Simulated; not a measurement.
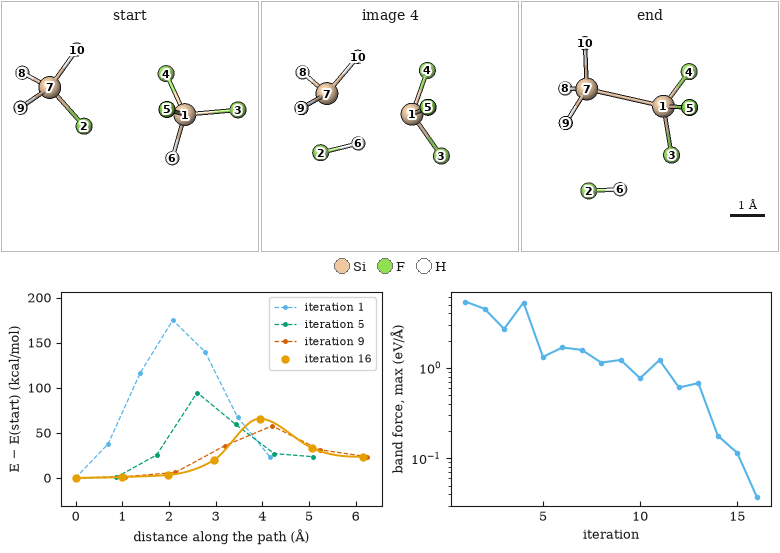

NEB run on Si₂H₄F₄, made up at the start of SiHF3 and SiH$_{3}$F. Images are numbered from 0 (start) to 6 (end). The plot follows the band through its iterations. A ball-and-stick model, seen from a free direction.

These are results of an electronic-structure code, RKS PBE0-D4/def2-SVP, not measurements.

Input file:
```yaml
crystal:
  periodic: [false, false, false]
  atoms:
    - {symbol: Si, position_ang: [-0.932965, -1.779603, -0.157867]}
    - {symbol: F, position_ang: [1.254402, 0.264447, -0.157730]}
    - {symbol: F, position_ang: [-2.052692, -2.888926, -0.165432]}
    - {symbol: F, position_ang: [-0.956202, -1.101113, 1.263681]}
    - {symbol: F, position_ang: [-1.338869, -0.697467, -1.228130]}
    - {symbol: H, position_ang: [0.363025, -2.379348, -0.454128]}
    - {symbol: Si, position_ang: [0.972225, 1.815987, 0.158418]}
    - {symbol: H, position_ang: [1.734914, 2.173788, 1.376303]}
    - {symbol: H, position_ang: [1.437826, 2.604062, -1.005739]}
    - {symbol: H, position_ang: [-0.481563, 1.988174, 0.370523]}
basis:
  gaussian: {orbitals: def2-SVP}
hamiltonian: {xc: pbe0, dispersion: d4}
neb:
  images: 5
  climbing: true
  max_iterations: 40
  initial_path: idpp
  final_atoms:
    - {symbol: Si, position_ang: [-1.055247, -0.667458, 0.040596]}
    - {symbol: F, position_ang: [2.410056, -0.866535, -0.482947]}
    - {symbol: F, position_ang: [-0.078090, -1.892689, -0.291234]}
    - {symbol: F, position_ang: [-1.793641, -1.068592, 1.378381]}
    - {symbol: F, position_ang: [-2.137473, -0.668706, -1.110313]}
    - {symbol: H, position_ang: [1.744949, -1.511767, -0.490561]}
    - {symbol: Si, position_ang: [0.077176, 1.361803, 0.210278]}
    - {symbol: H, position_ang: [1.061827, 1.269416, 1.312152]}
    - {symbol: H, position_ang: [0.723624, 1.659061, -1.088134]}
    - {symbol: H, position_ang: [-0.953081, 2.385466, 0.521682]}
```

Command:
```bash
dft run in.yaml --threads 8 --pin off --events-out ev --progress --plain --max-ram 19148MiB
```

> How did the profile develop, and is the result final?

The run is converged, with reservations. The band converged in 16 iterations. The largest component of the band force went from 5.4 to 0.038 eV/Å. The climbing image converged on the top of the path. The largest force component is 1.06 eV/Å at the start and 0.94 eV/Å at the end; unless such forces sit on atoms held in place, that end is no minimum, and the barrier measured from it can be far off. The first iteration put the highest image at 175.0 kcal/mol. Forward barrier 65.7 kcal/mol, backward barrier 42.1 kcal/mol, with image 4 at the top; the reaction energy is +23.6 kcal/mol.

Limits of the set-up: the start holds two separate molecules, 2.8 Å apart at their closest, whose relative position is a soft coordinate.

Cost: 99 s on 8 threads of Arm Neoverse V1, on a shared host.
